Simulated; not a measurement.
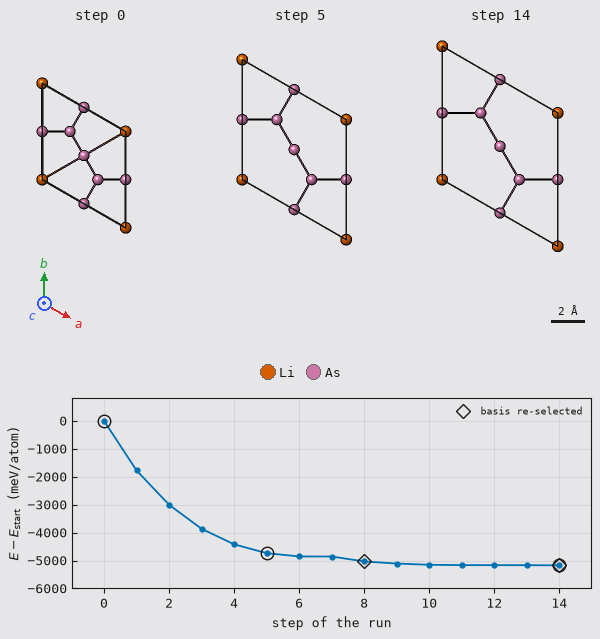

Frames of a relaxation of a crystal of Li$_{2}$As$_{5}$ (a generated structure, set up in P6/mmm) (coarse preliminary run), marked on the history of the run. Style: ball-and-stick. Shown: the cell of the calculation, along the c axis.

Computed with an electronic-structure code, DFT PBE, scalar-relativistic, plane waves, PAW. (plane-wave cutoff 420 eV; k-point mesh 3 × 3 × 4; occupations gaussian; smearing width 0.1 eV; no spin polarisation; cell and atoms relaxed; force threshold 0.04 eV/Å; at most 70 steps)

What happens along the run?

Answer. After 12 accepted moves (14 points after the start) the energy has fallen by 5173 meV per atom. The largest force component goes from 2.6 to 0.0039 eV/Å. The pressure goes from 104.82 to 0.16 GPa. At 2 points the geometry stayed and the basis and grid were re-selected for the new cell (energy shift of 176 meV per atom at most each time). The largest moves relative to the cell, 0.37 Å, are those of Li atoms. As stays in place. Cell: a = b 5.960 → 8.253 Å (+38.5 %), c 5.093 → 5.990 Å (+17.6 %). Volume +125.5 %. Some distances before and after: As–Li 3.103 → 4.354 Å, As–As 2.980 → 4.126 Å, Li–Li 1.731 → 2.780 Å, As–As 1.720 → 2.382 Å. The space group stays P6/mmm (No. 191). The run took 31 s on 1 thread of AMD EPYC 9R45 96-Core Processor (Zen 5) (shared host), peak memory 0.62 GiB. Energy changes below include the shifts from bases selected anew. From step 0 to 5: Li atoms move most (0.25 Å), volume +64.2 %, energy −4737 meV per atom. From step 5 to 14: Li atoms move most (0.09 Å), volume +37.4 %, energy −437 meV per atom.

```tsv
step	E − E(0), meV/atom	largest force component, eV/Å	pressure, GPa	volume, Å³/atom	note
0	0.00	2.5965	104.82	22.378	
1	-1776.79	2.3688	69.11	24.643	
2	-3004.92	2.0330	44.78	27.060	
3	-3865.96	1.5531	27.20	30.599	
4	-4421.01	1.1236	15.66	33.858	
5	-4736.82	0.6258	7.30	36.741	
6	-4855.00	0.1474	0.89	37.933	
7	-4857.28	0.0103	0.03	38.139	
8	-5033.66	0.0069	5.39	38.139	same geometry, new basis
9	-5109.77	0.0291	2.93	41.071	
10	-5153.19	0.0080	0.98	45.173	
11	-5164.81	0.0111	0.19	48.286	
12	-5166.93	0.1009	0.00	50.516	
13	-5167.53	0.0038	-0.03	50.471	
14	-5173.49	0.0039	0.16	50.471	same geometry, new basis
```
